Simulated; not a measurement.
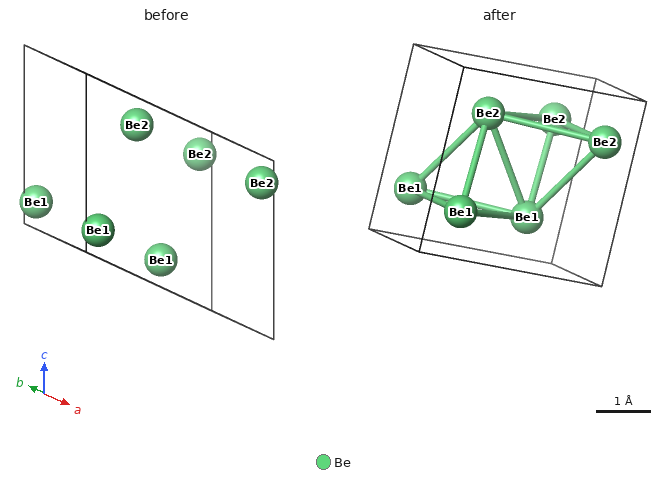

The structure of a crystal of Be (built on the O_12 type) (coarse preliminary run) before (left) and after (right) a relaxation, at one scale.

A ball-and-stick model of the conventional cell (2 times the calculation's cell), seen from a free direction. Lengths and directions refer to the drawn axes.

Case: O type (C2/m, No. 12).

Computed with DFT PBE, scalar-relativistic, plane waves, PAW.

The input:
```yaml
crystal:
  lattice:
    - [2.1880330106, -1.3886295009, 0.0]
    - [2.1880330106, 1.3886295009, 0.0]
    - [-1.5915095264, 0.0, 3.0356194127]
  atoms:
    - { symbol: Be, position: [0.064, 0.064, 0.153] }
    - { symbol: Be, position: [0.936, 0.936, 0.847] }
basis:
  ecutwfc: 420
kpoints:
  mp_grid: { grid: [8, 8, 6] }
hamiltonian:
  xc: pbe
scf:
  occupations: { method: gaussian, width: 0.1 }
  lower_state_search: "off"
output:
  forces: true
  stress: true
  eigenvalues: true
relax:
  adjacent_minimum: "off"
  f_tol: 0.04
  max_steps: 70
  cell: { stress_tol: 0.4 }
```

Summarise the run.

The largest moves relative to the cell, 0.53 Å, are those of Be1 and Be2. Be2 goes along [−1 0 −1]. Cell: a 4.376 → 3.905 Å (−10.8 %), b 2.777 → 2.255 Å (−18.8 %), c 3.428 → 3.587 Å (+4.7 %), β 117.7° → 90.0°. Volume −14.4 %. Near-neighbour distances that change, for instance: Be1–Be2 0.932 → 2.216 Å, Be1–Be1 2.777 → 2.255 Å, Be1–Be2 (another image) 2.695 → 2.216 Å, Be1–Be2 (another image) 2.577 → 2.216 Å. New bonds form: Be1–Be2 (2.69 → 2.22 Å), Be1–Be2 (2.70 → 2.22 Å). The space group (tolerance 0.01 Å) goes from C2/m (No. 12) to P6_3/mmc (No. 194). After 11 accepted moves (13 points after the start) the energy has fallen by 8932 meV per atom. Largest force component: 44 eV/Å at the start, 0.00044 eV/Å at the end. The pressure goes from 79.76 to 0.02 GPa. At 2 points the geometry stayed and the basis and grid were re-selected for the new cell (energy shift of 3.8 meV per atom at most each time).

Time and hardware: the PBE cell relaxation behind this (2 atoms in its input) took 19 s (wall time) on one thread (processor not recorded). The program was a development build.
